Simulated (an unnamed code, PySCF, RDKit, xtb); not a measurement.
# Solving CH5AlSeSn, step by step, part 2 of 3

Given the formula CH5AlSeSn and nothing else, which arrangement of the atoms is the most stable in the gas at 298.15 K, and what are its properties?

xtb, the unnamed code and PySCF; isolated molecules. Earlier steps stand in the parts before.

## Step 6: Third filter: density-functional geometries

5 candidates are relaxed at PBE0-D3(BJ)/def2-SVP (chosen among the lowest in one piece). The first, c033a:

input.yaml

```yaml
crystal:
  periodic: [false, false, false]
  atoms:
    - {symbol: C, position_ang: [-1.082024, -0.091576, 1.361733]}
    - {symbol: Al, position_ang: [0.497071, -0.079174, 0.177732]}
    - {symbol: Se, position_ang: [0.746341, 1.344919, -1.659173]}
    - {symbol: Sn, position_ang: [3.046228, 0.477379, -2.341838]}
    - {symbol: H, position_ang: [-1.014902, -0.826711, 2.170138]}
    - {symbol: H, position_ang: [-1.998976, -0.307286, 0.799816]}
    - {symbol: H, position_ang: [-1.237281, 0.890262, 1.825908]}
    - {symbol: H, position_ang: [1.728880, -1.028566, 0.386836]}
    - {symbol: H, position_ang: [3.113155, 1.649511, -3.741538]}
basis:
  gaussian: {orbitals: def2-SVP}
magnetization: {spin_polarized: false}
hamiltonian: {xc: {name: PBE0}, dispersion: d3bj}
scf: {lower_state_search: "off"}
relax: {f_tol: 0.003}
```

Command:

```sh
dft run input.yaml --threads 2 --pin off --max-ram 4350MiB --events-out events.jsonl --progress --plain --runs-dir runs
```

Log (excerpt; [...] marks lines left out):

```text
Warning: RAYON_NUM_THREADS=2 ignored (pool sized by the plan → 2); use --threads N
[...]
Functional definition: PBE0
  name "PBE0"
[...]
1309 factors; integrals over basis functions are off by at most 3.1e-4 eV
[...]
mean field -78875.31263878 eV, -2898.6142758680 hartree, gradient 5.7e-6 eV, S^2 0.000000; 0 other end points of the search recorded, 0 dependent functions left out
[...]
Atom 5 at    -1.962336    -0.272432     0.718450 Å, force     0.000375     0.000118     0.000281 eV/Å
Atom 6 at    -1.197810     0.934737     1.757060 Å, force     0.000589    -0.000676    -0.000683 eV/Å
Atom 7 at     1.761591    -1.127081     0.473177 Å, force     0.000287    -0.000069    -0.000345 eV/Å
Atom 8 at     2.999120     1.678652    -3.700020 Å, force     0.000310     0.000129    -0.000244 eV/Å
Dipole moment:     0.114418    -0.211531     0.161961 e Å
Checks for a lower state left out: stability, starts, cluster_reference, orbital_swaps, neighbouring_geometries, increment
```

Run time: 30 s. Hardware: 2 threads of Arm Neoverse V1, shared host.

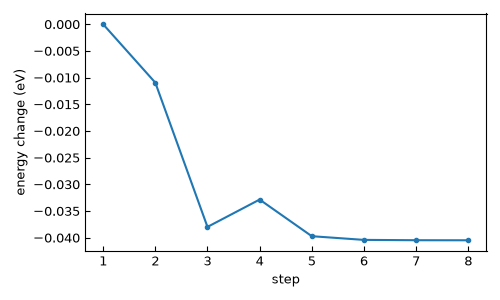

Energy along the run, all evaluated steps.

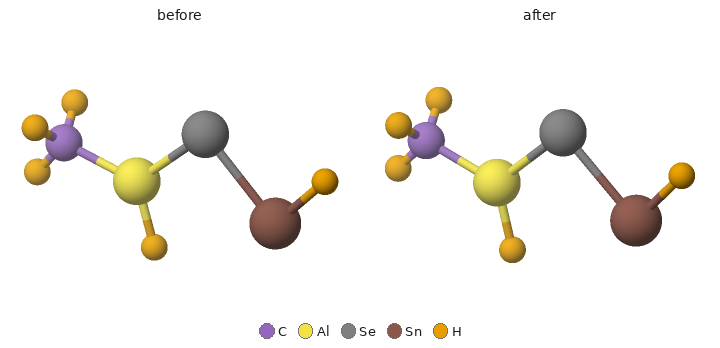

Before and after, at one scale.

After the run. Bond lengths: C1–Al2 1.951 Å, Al2–Se3 2.326 Å, Se3–Sn4 2.577 Å, C1–H5 1.101 Å, C1–H6 1.103 Å, C1–H7 1.103 Å, Al2–H8 1.592 Å, Sn4–H9 1.786 Å. Some angles: C1–Al2–Se3 118.8°, Al2–Se3–Sn4 95.7°, C1–Al2–H8 123.9°, Se3–Al2–H8 117.3°, Al2–C1–H5 112.6°, Al2–C1–H6 110.8°, Al2–C1–H7 110.8°, Se3–Sn4–H9 89.7°, H5–C1–H6 108.0°, H5–C1–H7 108.0°.

## Step 7: Ranking at PBE0-D3(BJ)/def2-SVP

```
 label     spin  r2SCAN-D4/def2-SVP (kcal/mol)  PBE0-D3(BJ)/def2-SVP, relaxed (kcal/mol)     time                                   note
 c328b  singlet                            1.5                                       0.0  2.7 min                              H-bridged
 c033a  singlet                            0.0                                       9.0     30 s                                       
 c001a  singlet                            6.6                                      10.6  1.8 min  rearranged to [CH3]1[AlH2][Se][Sn]1 ‡
c162ar  singlet                            4.6                                      15.3     27 s                                       
 c628a  singlet                           10.8                                      16.6  1.8 min  rearranged to [CH3][Sn]1[AlH2][Se]1 ‡
```

‡ marks the bonded skeleton alone, with all bonds drawn single: no Lewis structure was assigned that passes a check against the bond lengths.

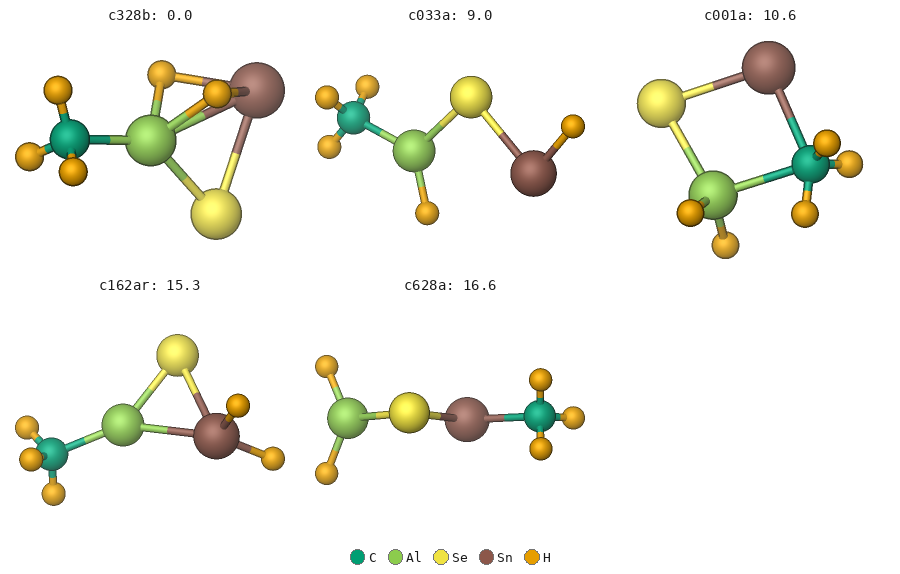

The relaxed structures, with energies at PBE0-D3(BJ)/def2-SVP in kcal/mol.

## Step 8: Are they minima? Harmonic frequencies

The lowest few in one piece go on as finalists (c162ar, c628a drop out). Harmonic vibrations at PBE0-D3(BJ)/def2-SVP test each finalist and give the zero-point energy and the thermal terms. The first, c328b:

input.yaml

```yaml
crystal:
  periodic: [false, false, false]
  atoms:
    - symbol: C
      position_ang: [-1.510025, 0.349820, -2.151273]
    - symbol: Al
      position_ang: [-0.922384, -0.233948, -0.395039]
    - symbol: Se
      position_ang: [-1.838680, -0.829906, 1.647912]
    - symbol: Sn
      position_ang: [0.835037, -0.912631, 1.471205]
    - symbol: H
      position_ang: [-2.081569, 1.288165, -2.072399]
    - symbol: H
      position_ang: [-0.658392, 0.518519, -2.827624]
    - symbol: H
      position_ang: [-2.169676, -0.406217, -2.606086]
    - symbol: H
      position_ang: [0.501877, 0.658917, 0.305644]
    - symbol: H
      position_ang: [0.390476, -1.496091, -0.373115]
basis:
  gaussian:
    orbitals: def2-SVP
scf:
  lower_state_search: "off"
phonons: {}
hamiltonian:
  xc: pbe0
  dispersion: d3bj
```

Command:

```sh
dft run input.yaml --threads 2 --pin off --max-ram 4350MiB --events-out events.jsonl --progress --plain --runs-dir runs
```

Log (excerpt; [...] marks lines left out):

```text
Warning: RAYON_NUM_THREADS=2 ignored (pool sized by the plan → 2); use --threads N
[... 2 set-up lines as earlier in the session ...]
[...]
1310 factors; integrals over basis functions are off by at most 3.0e-4 eV
[...]
mean field -78875.73334934 eV, -2898.6297366958 hartree, gradient 3.8e-6 eV, S^2 0.000000; 0 other end points of the search recorded, 0 dependent functions left out
[...]
Atom 7 at     0.501877     0.658917     0.305644 Å, force     0.000442     0.000336    -0.000016 eV/Å
Atom 8 at     0.390476    -1.496091    -0.373115 Å, force    -0.000164     0.000108     0.000032 eV/Å
Dipole moment:     0.487054     0.062926    -0.279859 e Å
Vibrations: 70.55 107.77 125.74 168.17 291.66 347.00 552.58 633.82 670.95 693.48 909.15 912.60 1029.79 1203.28 1230.19 1391.25 1418.23 1418.48 3056.81 3162.55 3171.40 cm⁻¹, zero-point energy 1.398879 eV
Checks for a lower state left out: stability, starts, cluster_reference, orbital_swaps, neighbouring_geometries, increment
```

It took 3 min on 2 threads of Arm Neoverse V1, shared host.

## Step 9: c033a is a saddle point: moving off it

The lowest mode of c033a is imaginary, 49i cm⁻¹. The structure is pushed 0.25 Å along it and relaxed again.

input.yaml

```yaml
crystal:
  periodic: [false, false, false]
  atoms:
    - {symbol: C, position_ang: [-1.059326, -0.076902, 1.318339]}
    - {symbol: Al, position_ang: [0.548748, -0.126748, 0.211949]}
    - {symbol: Se, position_ang: [0.719431, 1.314404, -1.587413]}
    - {symbol: Sn, position_ang: [3.040884, 0.500738, -2.351624]}
    - {symbol: H, position_ang: [-0.942107, -0.649129, 2.276694]}
    - {symbol: H, position_ang: [-1.934126, -0.512453, 0.746825]}
    - {symbol: H, position_ang: [-1.341288, 0.996245, 1.564060]}
    - {symbol: H, position_ang: [1.742593, -1.148299, 0.450490]}
    - {symbol: H, position_ang: [3.007748, 1.685536, -3.692557]}
basis:
  gaussian:
    orbitals: def2-SVP
hamiltonian:
  xc: pbe0
  dispersion: d3bj
scf:
  lower_state_search: off
relax:
  f_tol: 0.003
```

Command:

```sh
dft run input.yaml --threads 2 --pin off --max-ram 4350MiB --events-out events.jsonl --progress --plain --runs-dir runs
```

Log (excerpt; [...] marks lines left out):

```text
Warning: RAYON_NUM_THREADS=2 ignored (pool sized by the plan → 2); use --threads N
[...]
[... 2 set-up lines as earlier in the session ...]
[...]
1311 factors; integrals over basis functions are off by at most 2.9e-4 eV
[...]
mean field -78875.31108781 eV, -2898.6142188708 hartree, gradient 5.8e-6 eV, S^2 0.000000; 0 other end points of the search recorded, 0 dependent functions left out
[...]
Atom 5 at    -1.736175    -0.916765     1.187958 Å, force    -0.000194    -0.000077    -0.000136 eV/Å
Atom 6 at    -1.652506     0.864829     1.174750 Å, force    -0.000127    -0.000334    -0.000030 eV/Å
Atom 7 at     1.473253    -1.411881     0.143819 Å, force     0.000077     0.000004    -0.000105 eV/Å
Atom 8 at     3.155435     1.813554    -3.545188 Å, force    -0.000012     0.000057    -0.000032 eV/Å
Dipole moment:     0.082652    -0.259086     0.112941 e Å
Checks for a lower state left out: stability, starts, cluster_reference, orbital_swaps, neighbouring_geometries, increment
```

It took 2.5 min on 2 threads of Arm Neoverse V1, shared host.

The energy changes by -0.14 kcal/mol.

## Step 10: Zero-point energy and free-energy terms

At 298.15 K and 1 atm, ideal gas, rigid rotor and harmonic oscillator:

```
label                           SMILES     spin  point group  lowest mode (cm⁻¹)  zero-point (kcal/mol)  G − E (kcal/mol)
c328b  [CH3][Al]12[H][Sn]([H]1)[Se]2 ‡  singlet           Cs                  71                   32.3              10.7
c033a            [CH3][AlH][Se][SnH] ‡  singlet           Cs                  46                   31.1               8.1
c001a          [CH3]1[AlH2][Se][Sn]1 ‡  singlet           Cs                  75                   32.2              10.9
```

‡ marks the bonded skeleton alone, with all bonds drawn single: no Lewis structure was assigned that passes a check against the bond lengths.

## Step 11: Energies at the top level

Single points at CCSD(T)/def2-SVP + MP2/def2-TZVPP - MP2/def2-SVP on the refined geometries decide the order.

c328b, CCSD(T)/def2-SVP:

input.yaml

```yaml
crystal:
  periodic: [false, false, false]
  atoms:
    - symbol: C
      position_ang: [-1.510025, 0.349820, -2.151273]
    - symbol: Al
      position_ang: [-0.922384, -0.233948, -0.395039]
    - symbol: Se
      position_ang: [-1.838680, -0.829906, 1.647912]
    - symbol: Sn
      position_ang: [0.835037, -0.912631, 1.471205]
    - symbol: H
      position_ang: [-2.081569, 1.288165, -2.072399]
    - symbol: H
      position_ang: [-0.658392, 0.518519, -2.827624]
    - symbol: H
      position_ang: [-2.169676, -0.406217, -2.606086]
    - symbol: H
      position_ang: [0.501877, 0.658917, 0.305644]
    - symbol: H
      position_ang: [0.390476, -1.496091, -0.373115]
basis:
  gaussian:
    orbitals: def2-SVP
correlation:
  method: ccsd_t
  frozen_orbitals: {C: 1, H: 0, Al: 5, Sn: 4, Se: 9}
```

Command:

```sh
dft run input.yaml --threads 2 --pin off --max-ram 4350MiB --events-out events.jsonl --progress --plain --runs-dir runs
```

Log (excerpt; [...] marks lines left out):

```text
Warning: RAYON_NUM_THREADS=2 ignored (pool sized by the plan → 2); use --threads N
Functional definition: HF
  name "HF"
[...]
1213 factors; integrals over basis functions are off by at most 1.4e-3 eV
[...]
mean field -78791.99190943 eV, -2895.5522955412 hartree, gradient 1.6e-6 eV, S^2 0.000000; 0 other end points of the search recorded, 0 dependent functions left out
19 core orbitals not correlated: weight in the atoms' cores, before any rotation towards them, 1.000 or more for the frozen orbitals, at most 0.000 for the correlated occupied ones
reference -78791.99190943 eV, -2895.5522955412 hartree; 21, 21 occupied and 75, 75 virtual orbitals, 1213 factors
second order -14.91021131 eV of doubles, -0.00000000 eV of singles
cycle   1  -15.49930233 eV  change   -5.9e-1 eV  update   9.7e-2
[...]
cycle  10  -16.01972877 eV  change    2.8e-5 eV  update   2.3e-5
perturbative correction -0.52166602 eV, -0.0191708725 hartree
Total energy: -78808.53330421 eV, -2896.1601805872 hartree
```

It took 25 s on 2 threads of Arm Neoverse V1, shared host.

## Step 12: c328b at MP2/def2-TZVPP

Changes to input.yaml since step 11:

```diff
@@ -1 +1,3 @@
+basis:
+  gaussian: {orbitals: def2-TZVPP}
 crystal:
@@ -21,7 +23,2 @@
       position_ang: [0.390476, -1.496091, -0.373115]
-basis:
-  gaussian:
-    orbitals: def2-SVP
-correlation:
-  method: ccsd_t
-  frozen_orbitals: {C: 1, H: 0, Al: 5, Sn: 4, Se: 9}
+correlation: {method: mp2, frozen_orbitals: {C: 1, H: 0, Al: 5, Sn: 4, Se: 9}}
```

Command:

```sh
dft run input.yaml --threads 2 --pin off --max-ram 4350MiB --events-out events.jsonl --progress --plain --runs-dir runs
```

Log (excerpt; [...] marks lines left out):

```text
Warning: RAYON_NUM_THREADS=2 ignored (pool sized by the plan → 2); use --threads N
[... 2 set-up lines as earlier in the session ...]
[...]
1623 factors; integrals over basis functions are off by at most 1.2e-3 eV
[...]
mean field -78803.88554839 eV, -2895.9893787112 hartree, gradient 1.6e-6 eV, S^2 0.000000; 0 other end points of the search recorded, 0 dependent functions left out
19 core orbitals not correlated: weight in the atoms' cores, before any rotation towards them, 1.000 or more for the frozen orbitals, at most 0.000 for the correlated occupied ones
reference -78803.88554839 eV, -2895.9893787112 hartree; 21, 21 occupied and 201, 201 virtual orbitals, 1623 factors
second order -23.18756810 eV of doubles, -0.00000000 eV of singles
Total energy: -78827.07311649 eV, -2896.8415061217 hartree
```

Run time: 13 s. Hardware: 2 threads of Arm Neoverse V1, shared host; peak memory 0.67 GiB.

## Step 13: c033a at CCSD(T)/def2-SVP

input.yaml

```yaml
crystal:
  periodic: [false, false, false]
  atoms:
    - {symbol: C, position_ang: [-1.063501, -0.052649, 1.324703]}
    - {symbol: Al, position_ang: [0.467035, -0.177504, 0.122270]}
    - {symbol: Se, position_ang: [0.881863, 1.513541, -1.418703]}
    - {symbol: Sn, position_ang: [2.989877, 0.428272, -2.430107]}
    - {symbol: H, position_ang: [-0.732724, -0.078006, 2.377261]}
    - {symbol: H, position_ang: [-1.736175, -0.916765, 1.187958]}
    - {symbol: H, position_ang: [-1.652506, 0.864829, 1.174750]}
    - {symbol: H, position_ang: [1.473253, -1.411881, 0.143819]}
    - {symbol: H, position_ang: [3.155435, 1.813554, -3.545188]}
basis:
  gaussian: {orbitals: def2-SVP}
correlation: {method: ccsd_t, frozen_orbitals: {C: 1, H: 0, Al: 5, Sn: 4, Se: 9}}
```

Command:

```sh
dft run input.yaml --threads 2 --pin off --max-ram 4350MiB --events-out events.jsonl --progress --plain --runs-dir runs
```

Log (excerpt; [...] marks lines left out):

```text
Warning: RAYON_NUM_THREADS=2 ignored (pool sized by the plan → 2); use --threads N
[... 2 set-up lines as earlier in the session ...]
[...]
1215 factors; integrals over basis functions are off by at most 1.2e-3 eV
[...]
mean field -78792.10472079 eV, -2895.5564412824 hartree, gradient 5.3e-6 eV, S^2 0.000000; 0 other end points of the search recorded, 0 dependent functions left out
19 core orbitals not correlated: weight in the atoms' cores, before any rotation towards them, 1.000 or more for the frozen orbitals, at most 0.000 for the correlated occupied ones
reference -78792.10472079 eV, -2895.5564412824 hartree; 21, 21 occupied and 75, 75 virtual orbitals, 1215 factors
second order -14.56212614 eV of doubles, -0.00000000 eV of singles
cycle   1  -15.19126466 eV  change   -6.3e-1 eV  update   1.0e-1
[...]
cycle  10  -15.74189673 eV  change    3.3e-5 eV  update   2.3e-5
perturbative correction -0.48285797 eV, -0.0177447033 hartree
Total energy: -78808.32947550 eV, -2896.1526900202 hartree
```

Run time: 25 s. Hardware: 2 threads of Arm Neoverse V1, shared host.

(Part 2 of 3 ends here.)
